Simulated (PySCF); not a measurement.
**RbNa (SMILES [Na][Rb]) at BLYP/def2-TZVP (core potential)**

What is the vertical ionisation energy of RbNa at BLYP/def2-TZVP (core potential)? The job is set up through a Python script.

The results are computed with PySCF 2.14.0.

4 further runs of the same task are left out: 4 set aside as unsound or not needed.

### 1 The structure to begin with

The species is RbNa (2 atoms), meant as a singlet with charge 0. SMILES: `[Na][Rb]`. Geometry: relaxed at PBE0-D4/def2-TZVP.

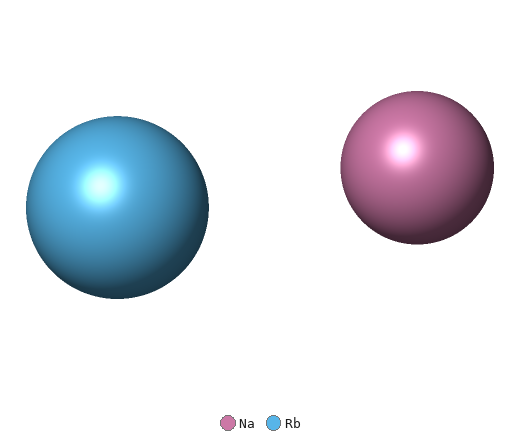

Viewed from a chosen angle; sodium pink, rubidium blue.

### 2 The energy at BLYP/def2-TZVP (core potential)

Contents of input.xyz:

```xyz
2

Na     0.000000     0.000000    -0.211020
Rb     0.000000     0.000000     3.489100
```

Contents of job.py:

```python
from pyscf import gto, dft

mol = gto.Mole()
mol.atom = 'input.xyz'
mol.spin = 0
mol.basis = 'def2-tzvp'
mol.max_memory = 1860
mol.verbose = 3
mol.ecp = {'Rb': 'def2-svp'}
mol.build()

mf = dft.RKS(mol)
mf.xc = 'blyp'
mf.grids.level = 5
mf.conv_tol = 1e-10
mf.kernel()
if not mf.converged:
    mf = mf.newton().run(mf.mo_coeff, mf.mo_occ)

e_tot = mf.e_tot
print('Final energy', e_tot)
```

Run with:

```bash
$ OMP_NUM_THREADS=1 python job.py
```

The program printed:

```text
converged SCF energy = -186.353318755775
Final energy -186.3533187557746
```

Run time: 4.2 s. Hardware: 1 thread of Arm Neoverse V1, shared host; peak memory 0.3 GiB.

### 3 The doublet cation, same level

Contents of mol.xyz:

```xyz
2

Na     0.000000     0.000000    -0.211020
Rb     0.000000     0.000000     3.489100
```

Contents of input.py:

```python
from pyscf import gto, dft

molecule = gto.M(
    atom='mol.xyz',
    ecp={'Rb': 'def2-svp'},
    basis='def2-tzvp',
    spin=1,
    max_memory=1860,
    charge=1,
    verbose=3,
)

myscf = dft.UKS(molecule)
myscf.xc = 'blyp'
myscf.conv_tol = 1e-10
myscf.grids.level = 5
myscf.kernel()
if not myscf.converged:
    myscf = myscf.newton().run(myscf.mo_coeff, myscf.mo_occ)

energy = myscf.e_tot
print('Final energy', energy)
```

Run with:

```bash
$ OMP_NUM_THREADS=1 python input.py
```

The program printed:

```text
WARN: HOMO -0.213518170165443 >= LUMO -0.213518170165436

converged SCF energy = -186.187759022382  <S^2> = 0.75002485  2S+1 = 2.0000249
Final energy -186.18775902238158
```

Wall time 5.7 s (1 thread of Arm Neoverse V1, shared host); peak memory 0.31 GiB.

### 4 Results

Level: BLYP/def2-TZVP (core potential).

| quantity | value |
| --- | --- |
| singlet RbNa: total energy | -186.35332 Eh |
| singlet RbNa: dipole moment | 2.69 D |
| singlet RbNa: HOMO energy | -2.64 eV |
| singlet RbNa: LUMO energy | -1.66 eV |
| singlet RbNa: HOMO–LUMO gap | 0.98 eV |
| doublet cation: total energy | -186.18776 Eh |
| doublet cation: HOMO energy (highest over α and β) | -7.07 eV |
| doublet cation: LUMO energy (lowest over α and β) | -6.29 eV |
| doublet cation: ⟨S²⟩ | 0.750 |
| vertical ionisation energy (to the doublet cation) | 4.505 eV |

**Reading.** Removing an electron at fixed nuclei costs 4.51 eV (104 kcal/mol). −ε(HOMO) before ionisation, 2.64 eV, is 1.86 eV below this ionisation energy.
